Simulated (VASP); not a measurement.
## GaN (F-43m): a series in biaxial strain in the (111) plane

Strain engineering needs slopes: what does biaxial strain in the (111) plane do to the lattice and the band edges of GaN?

Method: LDA; plane waves and PAW (Ga_d, N); cell typed or built by script, in the first sound run; inputs show where later runs differ, in VASP 6.6.1.

**1. Starting point**

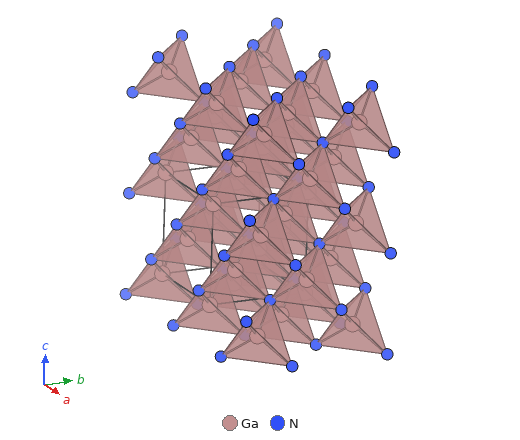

The cell as given, slightly off an axis (gallium pink, nitrogen blue). 2×1×2 cells are drawn. This picture shows the conventional cell, with its axes. Some periodic images of atoms are drawn too.

**2. Relax the crystal, LDA**

The series starts from the cell that this level prefers, so that zero strain is near zero stress.

This step took 2 runs in a row; the last is shown.

Level: LDA; plane waves and PAW (Ga_d, N); cell typed or built by script.

File INCAR:

```
SYSTEM = GaN
PREC = Accurate
ENCUT = 600
EDIFF = 1E-07
NELM = 120
ISMEAR = 0
SIGMA = 0.02
LREAL = .FALSE.
ALGO = Normal
GGA = CA
NBANDS = 15
LASPH = .TRUE.
LORBIT = 11
LWAVE = .FALSE.
LCHARG = .FALSE.
KPAR = 12
IBRION = 2
NSW = 40
ISIF = 3
EDIFFG = -0.005
POTIM = 0.4
```

File POSCAR:

```
GaN
1.0
    0.0000000000      2.2313343091      2.2313343091
    2.2313343091      0.0000000000      2.2313343091
    2.2313343091      2.2313343091      0.0000000000
Ga N
1 1
Direct
    0.0000000000      0.0000000000      0.0000000000
    0.2500000000      0.2500000000      0.2500000000
```

File KPOINTS:

```
Automatic mesh
0
Gamma
11 11 11
0 0 0
```

The projector-augmented-wave data sets are Ga_d and N (LDA family, release 64).

Run with:

```bash
$ mpirun -np 12 vasp_std
```

Output:

```text
[banner, memory and clock lines left out]
running   12 mpi-ranks, on    1 nodes
[...]
|                                                                             |
|           W    W    AA    RRRRR   N    N  II  N    N   GGGG   !!!           |
|           W    W   A  A   R    R  NN   N  II  NN   N  G    G  !!!           |
|           W    W  A    A  R    R  N N  N  II  N N  N  G       !!!           |
|           W WW W  AAAAAA  RRRRR   N  N N  II  N  N N  G  GGG   !            |
|           WW  WW  A    A  R   R   N   NN  II  N   NN  G    G                |
|           W    W  A    A  R    R  N    N  II  N    N   GGGG   !!!           |
|                                                                             |
|     For optimal performance we recommend to set                             |
|       NCORE = 2 up to number-of-cores-per-socket                            |
|     NCORE specifies how many cores store one orbital (NPAR=cpu/NCORE).      |
|     This setting can greatly improve the performance of VASP for DFT.       |
[...]
|     Unfortunately you need to use the default for GW and RPA                |
|     calculations (for HF NCORE is supported but not extensively tested      |
|     yet).                                                                   |
|                                                                             |

 LDA part: xc-table for (Slater(with rela. corr.)+CA(PZ))
 , standard interpolation
 POSCAR, INCAR and KPOINTS ok, starting setup
[...]
entering main loop
       N       E                     dE             d eps       ncg     rms          rms(c)
DAV:   1     0.857532580153E+02    0.85753E+02   -0.10353E+04  1880   0.234E+03
DAV:   2    -0.962955588987E+01   -0.95383E+02   -0.88750E+02  1925   0.361E+02
DAV:   3    -0.159400123772E+02   -0.63105E+01   -0.62836E+01  1827   0.774E+01
DAV:   4    -0.160128846994E+02   -0.72872E-01   -0.72858E-01  2165   0.873E+00
[...]
DAV:  11    -0.139446167820E+02    0.68215E-04   -0.22576E-04  2527   0.281E-01    0.128E-02
DAV:  12    -0.139446187308E+02   -0.19488E-05   -0.17683E-05  1939   0.487E-02    0.284E-03
DAV:  13    -0.139446186893E+02    0.41504E-07   -0.66328E-07  2552   0.156E-02
   1 F= -.13944619E+02 E0= -.13944619E+02  d E =-.139446E+02
[...]
reached required accuracy - stopping structural energy minimisation
```

Run time: 2.8 s. Hardware: 12 MPI ranks of Intel Xeon 6975P-C (Granite Rapids), shared host; peak memory 1.9 GiB.

Lines that name or quote the potential files are left out of all logs, and their timing lines are given in words.

OUTCAR, selected parts (step 2):

```text
  Total        0.0013547      0.0013547      0.0013547      0.0000000      0.0000000      0.0000000
  in kB        0.0976821      0.0976821      0.0976821      0.0000000      0.0000000      0.0000000
  external PRESSURE =       0.0976821 kB  Pullay stress =       0.0000000 kB

 POSITION                                       TOTAL-FORCE (eV/Angst)
 -----------------------------------------------------------------------------------
      0.00000      0.00000      0.00000         0.000000      0.000000      0.000000
      1.11567      1.11567      1.11567        -0.000000     -0.000000     -0.000000
 -----------------------------------------------------------------------------------
    total drift:                               -0.000000     -0.000000      0.000000

  FREE ENERGIE OF THE ION-ELECTRON SYSTEM (eV)
  ---------------------------------------------------
  free  energy   TOTEN  =       -13.9446186893 eV

  energy  without entropy=      -13.9446186893  energy(sigma->0) =      -13.94461869

 reached required accuracy - stopping structural energy minimisation

[... 3 further parts left out ...]
[key lines of the parts left out:]
E-fermi :   5.4486
```

Read from the output:

- energy(sigma→0) of the program: -13.9446 eV
- stress, compression positive: 0.01 along [111], 0.01 across it (mean), GPa
- volume: 22.219 Å³
- ionic steps: 1

**3. Strain along the normal, LDA**

One member in full: the plane is strained by -1.5 %, and the strain along the normal is moved by secant steps until the normal stress is under 0.012 GPa or five steps are spent; the atoms relax at each step.

This step took 4 runs, each at a new trial strain with the atoms of the one before; the last is shown.

Level: LDA; plane waves and PAW (Ga_d, N); cell typed or built by script.

INCAR, as its differences from that of step 2:

```diff
@@ -15,7 +15,7 @@
 LCHARG = .FALSE.
-KPAR = 12
-IBRION = 2
-NSW = 40
-ISIF = 3
-EDIFFG = -0.005
-POTIM = 0.4
+KPAR = 3
+IBRION = 1
+NSW = 25
+ISIF = 2
+EDIFFG = -0.004
+POTIM = 0.3
```

File POSCAR:

```
GaN
1.0
    0.0327440420      2.2306083370      2.2306083370
    2.2306083370      0.0327440420      2.2306083370
    2.2306083370      2.2306083370      0.0327440420
Ga N
1 1
Direct
    0.0012012884      0.0012012884      0.0012012884
    0.2487987116      0.2487987116      0.2487987116
```

KPOINTS is that of step 2.

Run with:

```bash
$ mpirun -np 3 vasp_std
```

Output:

```text
[banner, memory and clock lines left out]
running    3 mpi-ranks, on    1 nodes
[...]
LDA part: xc-table for (Slater(with rela. corr.)+CA(PZ))
 , standard interpolation
 POSCAR, INCAR and KPOINTS ok, starting setup
[...]
entering main loop
       N       E                     dE             d eps       ncg     rms          rms(c)
DAV:   1     0.893083065660E+02    0.89308E+02   -0.10265E+04  4827   0.238E+03
DAV:   2    -0.947542634569E+01   -0.98784E+02   -0.91133E+02  5073   0.363E+02
DAV:   3    -0.159691845447E+02   -0.64938E+01   -0.64650E+01  4842   0.780E+01
DAV:   4    -0.160460014154E+02   -0.76817E-01   -0.76796E-01  5633   0.895E+00
[...]
DAV:  11    -0.139289696570E+02    0.55800E-04   -0.19782E-04  6604   0.254E-01    0.633E-03
DAV:  12    -0.139289714763E+02   -0.18193E-05   -0.16090E-05  5087   0.467E-02    0.347E-03
DAV:  13    -0.139289714759E+02    0.37653E-09   -0.48477E-07  6517   0.141E-02
   1 F= -.13928971E+02 E0= -.13928971E+02  d E =-.139290E+02
 BRION: g(F)=  0.311E-07 g(S)=  0.000E+00
 reached required accuracy - stopping structural energy minimisation
```

Run time: 11 s. Hardware: 3 MPI ranks; peak memory 0.52 GiB.

From OUTCAR (step 3):

```text
  Total        0.6681662      0.6681662      0.6681662     -0.3341017     -0.3341017     -0.3341017
  in kB       49.3133007     49.3133007     49.3133007    -24.6580206    -24.6580206    -24.6580206
  external PRESSURE =      49.3133007 kB  Pullay stress =       0.0000000 kB

 POSITION                                       TOTAL-FORCE (eV/Angst)
 -----------------------------------------------------------------------------------
      0.00540      0.00540      0.00540         0.000423      0.000423      0.000423
      1.11809      1.11809      1.11809        -0.000423     -0.000423     -0.000423
 -----------------------------------------------------------------------------------
    total drift:                               -0.000134     -0.000134     -0.000134

  FREE ENERGIE OF THE ION-ELECTRON SYSTEM (eV)
  ---------------------------------------------------
  free  energy   TOTEN  =       -13.9289714759 eV

  energy  without entropy=      -13.9289714759  energy(sigma->0) =      -13.92897148

[... 1 part as in an earlier step ...]

[... 3 further parts left out ...]
[key lines of the parts left out:]
E-fermi :   5.8794
```

Numbers from this step:

```
energy(sigma→0) of the program : -13.9290 eV
stress, compression positive   : 0.00 along [111], 7.40 across it (mean), GPa
ionic steps                    : 1
```

**4. Band edges, TB-mBJ with spin-orbit coupling**

Short lines in KPOINTS_OPT sample the zone centre along and across the axis, for masses, and the other valleys.

Level: TB-mBJ, spin-orbit coupling; plane waves and PAW (Ga_d, N); cell typed or built by script.

File INCAR:

```
SYSTEM = GaN
PREC = Accurate
ENCUT = 600
EDIFF = 1E-06
NELM = 150
ISMEAR = 0
SIGMA = 0.02
LREAL = .FALSE.
ALGO = Normal
METAGGA = MBJ
LASPH = .TRUE.
LNONCOLLINEAR = .TRUE.
MAGMOM = 0 0 0 0 0 0
NBANDS = 28
GGA_COMPAT = .FALSE.
LSORBIT = .TRUE.
LWAVE = .FALSE.
LCHARG = .FALSE.
KPAR = 3
```

POSCAR is that of step 3.

File KPOINTS:

```
Automatic mesh
0
Gamma
9 9 9
0 0 0
```

File KPOINTS_OPT:

```
Line mode
6
Line-mode
Reciprocal
  0.00000000   0.00000000   0.00000000
  0.02064709   0.02064709   0.02064709

  0.00000000   0.00000000   0.00000000
 -0.01236733   0.01236733   0.00000000

  0.31000000   0.31000000   0.00000000
  0.50000000   0.50000000   0.00000000

  0.00000000   0.31000000   0.31000000
  0.00000000   0.50000000   0.50000000

  0.45000000   0.45000000   0.45000000
  0.50000000   0.50000000   0.50000000

  0.45000000   0.00000000   0.00000000
  0.50000000   0.00000000   0.00000000

  0.42500000   0.42500000   0.00000000
  0.42526057   0.44275062   0.01775062

  0.50000000   0.50000000   0.50000000
  0.48763267   0.51236733   0.50000000
```

Run with:

```bash
$ mpirun -np 3 vasp_ncl
```

Output:

```text
[banner, memory and clock lines left out]
running    3 mpi-ranks, on    1 nodes
[...]
|                                                                             |
|               ----> ADVICE to this user running VASP <----                  |
|                                                                             |
|     You enforced a specific xc type in the INCAR file but a different       |
|     [... a line on the potential file left out ...]
|     I HOPE YOU KNOW WHAT YOU ARE DOING!                                     |
|                                                                             |

 LDA part: xc-table for (None), standard interpolation
 POSCAR, INCAR and KPOINTS ok, starting setup
[...]
entering main loop
       N       E                     dE             d eps       ncg     rms          rms(c)
DAV:   1     0.124513533108E+03    0.12451E+03   -0.93883E+03 10820   0.255E+03
DAV:   2    -0.144261812127E+02   -0.13894E+03   -0.12880E+03  9676   0.490E+02
DAV:   3    -0.329357197822E+02   -0.18510E+02   -0.18173E+02 10616   0.140E+02
DAV:   4    -0.335240885448E+02   -0.58837E+00   -0.58615E+00 10528   0.262E+01
[...]
DAV:  53    -0.294343446407E+02   -0.28908E-04   -0.24145E-09  4712   0.943E-04    0.376E-05
DAV:  54    -0.294343475191E+02   -0.28784E-05   -0.62167E-10  4700   0.537E-04    0.176E-05
DAV:  55    -0.294343476049E+02   -0.85800E-07   -0.20848E-10  4704   0.327E-04
   1 F= -.29434348E+02 E0= -.29434348E+02  d E =-.502741E-17  mag=    -0.0000     0.0000    -0.0000
 Start KPOINTS_OPT (optional k-point list driver)
k-point batch [1-48\48]
       N       E                     dE             ncg
DAV:   1     0.508938765696E+04   -0.21053E+05     3216
DAV:   2    -0.165071457659E+04   -0.67401E+04     2808
DAV:   3    -0.246696478442E+04   -0.81625E+03     3168
DAV:   4    -0.249014752884E+04   -0.23183E+02     2936
DAV:   5    -0.249058278381E+04   -0.43525E+00     3188
DAV:   6    -0.249059974349E+04   -0.16960E-01     3476
DAV:   7    -0.249060023896E+04   -0.49547E-03     3476
DAV:   8    -0.249060024232E+04   -0.33648E-05     2448
DAV:   9    -0.249060024250E+04   -0.17509E-06     1780
```

Elapsed: 6.4 min, on 3 MPI ranks; peak memory 1.5 GiB.

OUTCAR, selected parts (step 4):

```text
  LATTYP: Found a trigonal (rhomboedric) cell.
 ALAT       =     3.1547264982
 COS(alpha) =     0.5146239754

 Subroutine GETGRP returns: Found  6 space group operations
 (whereof  6 operations were pure point group operations)

The static configuration has the point symmetry C_3v.

 Found    165 irreducible k-points:

   k-points           NKPTS =    165   k-points in BZ     NKDIM =    165   number of bands    NBANDS=     28

   dimension x,y,z NGX =    28 NGY =   28 NGZ =   28
   dimension x,y,z NGXF=    56 NGYF=   56 NGZF=   56

   ENCUT  =  600.0 eV  44.10 Ry    6.64 a.u.   6.30  6.30  6.30*2*pi/ulx,y,z

   NELECT =      18.0000    total number of electrons

 E-fermi :   6.5800

 k-point     1 :       0.0000    0.0000    0.0000
  band No.  band energies     occupation
    ...
     14       6.3213      1.00000
     15       6.4692      1.00000
     16       6.4692      1.00000
     17       6.4724      1.00000
     18       6.4724      1.00000
     19       9.5827      0.00000
     20       9.5827      0.00000
     21      18.0900      0.00000
     22      18.0900      0.00000
     23      18.6142      0.00000
    ...

 k-point     2 :       0.1111   -0.0000   -0.0000
  band No.  band energies     occupation
    ...
     14       5.3639      1.00000
     15       6.2091      1.00000
     16       6.2118      1.00000
     17       6.3388      1.00000
     18       6.3434      1.00000
     19      10.4240      0.00000
     20      10.4263      0.00000
     21      17.9218      0.00000
     22      17.9333      0.00000
     23      18.4561      0.00000
    ...

  Total     -113.1804496   -113.1804496   -113.1804496     -0.3881204     -0.3881204     -0.3881204
  in kB    -8353.1634190  -8353.1634190  -8353.1634190    -28.6448181    -28.6448181    -28.6448181
  external PRESSURE =   -8353.1634190 kB  Pullay stress =       0.0000000 kB

 POSITION                                       TOTAL-FORCE (eV/Angst)
 -----------------------------------------------------------------------------------
      0.00540      0.00540      0.00540        -0.137961     -0.137961     -0.137961
      1.11809      1.11809      1.11809         0.137961      0.137961      0.137961
 -----------------------------------------------------------------------------------
    total drift:                               -0.387803     -0.387803     -0.387803

  FREE ENERGIE OF THE ION-ELECTRON SYSTEM (eV)
  ---------------------------------------------------
  free  energy   TOTEN  =       -29.4343476049 eV

  energy  without entropy=      -29.4343476049  energy(sigma->0) =      -29.43434760

 Spin-Orbit-Coupling matrix elements
 Ion:    1  E_soc:     -0.0098583
 Ion:    2  E_soc:     -0.0000805

[... 1 part as in an earlier step ...]

[... 7 further parts left out ...]
```

**5. Band edges, r2SCAN with spin-orbit coupling**

Short lines in KPOINTS_OPT sample the zone centre along and across the axis, for masses, and the other valleys.

Level: r2SCAN, spin-orbit coupling; plane waves and PAW (Ga_d, N); cell typed or built by script.

INCAR, as its differences from that of step 4:

```diff
@@ -4,3 +4,3 @@
 EDIFF = 1E-06
-NELM = 150
+NELM = 100
 ISMEAR = 0
@@ -9,3 +9,3 @@
 ALGO = Normal
-METAGGA = MBJ
+METAGGA = R2SCAN
 LASPH = .TRUE.
```

POSCAR is that of step 4.

KPOINTS is that of step 4.

KPOINTS_OPT is that of step 4.

Run with:

```bash
$ mpirun -np 3 vasp_ncl
```

Output:

```text
[banner, memory and clock lines left out]
running    3 mpi-ranks, on    1 nodes
[...]
[... a notice as in an earlier step ...]

 LDA part: xc-table for (None), standard interpolation
 POSCAR, INCAR and KPOINTS ok, starting setup
[...]
entering main loop
       N       E                     dE             d eps       ncg     rms          rms(c)
DAV:   1     0.189712278415E+01    0.18971E+01   -0.97264E+03 10824   0.268E+03
DAV:   2    -0.142638648592E+03   -0.14454E+03   -0.13459E+03  9684   0.523E+02
DAV:   3    -0.161418633101E+03   -0.18780E+02   -0.18444E+02 10716   0.144E+02
DAV:   4    -0.161996292725E+03   -0.57766E+00   -0.57567E+00 10148   0.266E+01
[...]
DAV:  12    -0.156965897173E+03    0.20508E-04   -0.51154E-05  9524   0.767E-02    0.511E-02
DAV:  13    -0.156965882298E+03    0.14875E-04   -0.22315E-05 11204   0.500E-02    0.317E-02
DAV:  14    -0.156965881836E+03    0.46250E-06   -0.19092E-06  9672   0.149E-02
   1 F= -.15696588E+03 E0= -.15696588E+03  d E =-.964803E-37  mag=     0.0000     0.0000     0.0000
 Start KPOINTS_OPT (optional k-point list driver)
k-point batch [1-48\48]
       N       E                     dE             ncg
DAV:   1     0.415331459563E+04   -0.21989E+05     3228
DAV:   2    -0.263899955644E+04   -0.67923E+04     2832
DAV:   3    -0.348321464590E+04   -0.84422E+03     3136
DAV:   4    -0.350837899366E+04   -0.25164E+02     2988
DAV:   5    -0.350879461301E+04   -0.41562E+00     3124
DAV:   6    -0.350881012000E+04   -0.15507E-01     3452
DAV:   7    -0.350881054066E+04   -0.42066E-03     3492
DAV:   8    -0.350881054335E+04   -0.26939E-05     2376
DAV:   9    -0.350881054353E+04   -0.18394E-06     1736
```

Elapsed: 6 min, on 3 MPI ranks; peak memory 1.4 GiB.

OUTCAR, selected parts (step 5):

```text
  Total        1.5927715      1.5927715      1.5927715     -0.3447399     -0.3447399     -0.3447399
  in kB      117.5528175    117.5528175    117.5528175    -25.4431621    -25.4431621    -25.4431621
  external PRESSURE =     117.5528175 kB  Pullay stress =       0.0000000 kB

 POSITION                                       TOTAL-FORCE (eV/Angst)
 -----------------------------------------------------------------------------------
      0.00540      0.00540      0.00540         0.010837      0.010837      0.010837
      1.11809      1.11809      1.11809        -0.010837     -0.010837     -0.010837
 -----------------------------------------------------------------------------------
    total drift:                                0.004244      0.004244      0.004244

  FREE ENERGIE OF THE ION-ELECTRON SYSTEM (eV)
  ---------------------------------------------------
  free  energy   TOTEN  =      -156.9658818356 eV

  energy  without entropy=     -156.9658818356  energy(sigma->0) =     -156.96588184

[... 2 parts as in an earlier step ...]

[... 1 further part left out ...]
[key lines of the parts left out:]
E-fermi :   5.9318
```

Numbers from this step:

```
energy(sigma→0) of the program : -156.9659 eV
stress, compression positive   : 6.67 along [111], 14.30 across it (mean), GPa
```

The run ends at a pressure of 11.76 GPa, with forces up to 0.019 eV/Å.

(Continued in part 2 of 2.)

[Lines on the potential files, build, host, timing and source positions are cut from VASP's logs without a mark.]

[Logs are printed without paths, hosts, clocks, repeated set-up lines and the standing remarks that a program may print on its own settings, such as how far it seeks lower states.]

[Hosts, paths, dates, database ids (printed as entryN), source tags and the programs' standing remarks are cut or masked in the printed files.]

[In band tables of VASP the shares of atoms and orbitals are scaled to a sum of 1 inside the atoms' spheres.]
